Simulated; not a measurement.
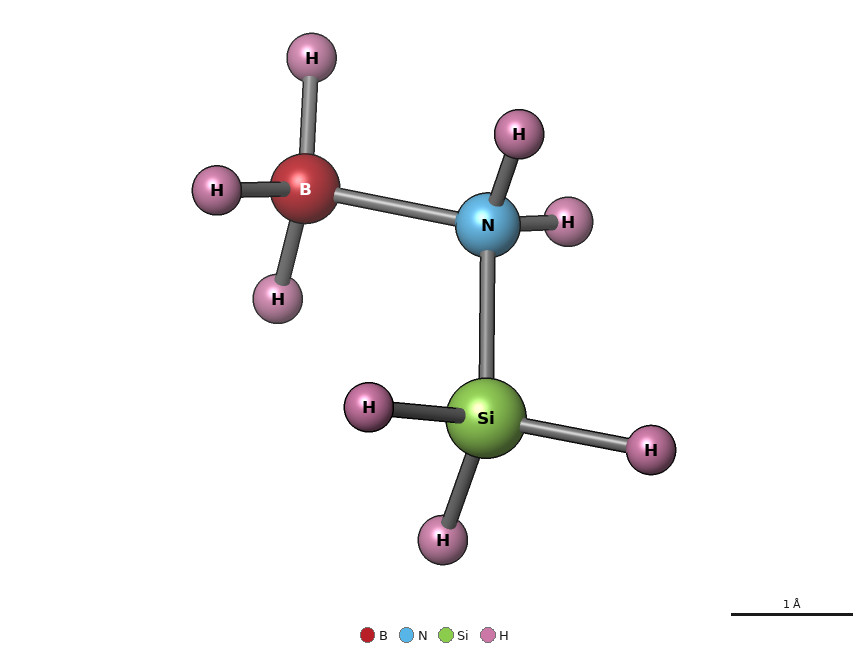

Starting geometry of the run.

Input file:

```yaml
crystal:
  periodic: [false, false, false]
  atoms:
    - {symbol: B, position_ang: [0.421567, 1.357500, 0.064061]}
    - {symbol: N, position_ang: [0.365285, -0.196262, 0.625695]}
    - {symbol: Si, position_ang: [-0.642153, -1.173498, -0.493382]}
    - {symbol: H, position_ang: [-0.734377, 1.727000, 0.039840]}
    - {symbol: H, position_ang: [1.106718, 1.979556, 0.844980]}
    - {symbol: H, position_ang: [0.910515, 1.275689, -1.043877]}
    - {symbol: H, position_ang: [1.314692, -0.551734, 0.695441]}
    - {symbol: H, position_ang: [-0.010151, -0.187628, 1.569930]}
    - {symbol: H, position_ang: [-1.994266, -0.584237, -0.487559]}
    - {symbol: H, position_ang: [0.013028, -1.134516, -1.814240]}
    - {symbol: H, position_ang: [-0.685556, -2.568771, 0.019711]}
basis:
  gaussian: {orbitals: def2-SVP}
magnetization: {spin_polarized: true, initial_magnetization: 0}
hamiltonian: {xc: {name: BLYP}, dispersion: d3bjatm}
md: {timestep: 2 fs, n_steps: 30, ensemble: nve, temperature: 1500, initial_velocities: maxwell_boltzmann, seed: 517}
```

Command:

```sh
dft run in.yaml --threads 4 --pin off --events-out ev --progress --plain --max-ram 10444MiB
```

What the program printed (its end):

```
mean field -10167.93374047 eV, -373.6646728892 hartree, gradient 8.9e-6 eV, S^2 0.000000; 1 other end points of the search recorded, 0 dependent functions left out
the calculation of the forces begins
reference -10167.93409969 eV, -373.6646860905 hartree; 17, 17 occupied and 69, 69 virtual orbitals, 986 factors
md step    30: t =    60.00 fs  T =  1078.6 K  F+E_penalty+E_count = -10168.36576342 eV  E_kin = 1.254809 eV  conserved = -10167.11095431 eV  (28 SCF iters, 7 dispersion substeps)
Total energy: -10168.36612264 eV, -373.6805626410 hartree
Atom 0 at     0.498906     1.357941     0.050201 Å, force    -1.635822     2.037815    -0.053502 eV/Å
Atom 1 at     0.383210    -0.166864     0.630078 Å, force    -0.706437     0.228427     0.349196 eV/Å
Atom 2 at    -0.680532    -1.199023    -0.479954 Å, force     1.571583    -0.470720    -1.077082 eV/Å
Atom 3 at    -0.711329     1.777177    -0.386072 Å, force     1.254573    -0.938179     0.376880 eV/Å
Atom 4 at     0.654349     2.138126     1.104110 Å, force     0.436279    -0.893371    -1.192845 eV/Å
Atom 5 at     1.282660     1.307313    -0.904687 Å, force     0.089004     0.255458     0.397072 eV/Å
Atom 6 at     1.377208    -0.512834     0.607485 Å, force    -0.944444     0.154872     0.932968 eV/Å
Atom 7 at    -0.066558     0.074295     1.574539 Å, force     1.217062    -1.090898    -1.025532 eV/Å
Atom 8 at    -2.078539    -0.893516    -0.308207 Å, force    -0.814187     0.287752     0.309255 eV/Å
Atom 9 at    -0.187478    -0.971951    -1.919320 Å, force    -0.266420     0.113712     0.748486 eV/Å
Atom 10 at    -0.358880    -2.665311    -0.230031 Å, force    -0.201191     0.315131     0.235105 eV/Å
Dipole moment:    -0.102597    -0.977601     0.343523 e Å
```

The calculation finished and met its thresholds.

Cost: the calculation behind this (11 atoms in its input) needed 28 s on 4 threads of Arm Neoverse V2. The host was shared with other jobs. The program was a development build.
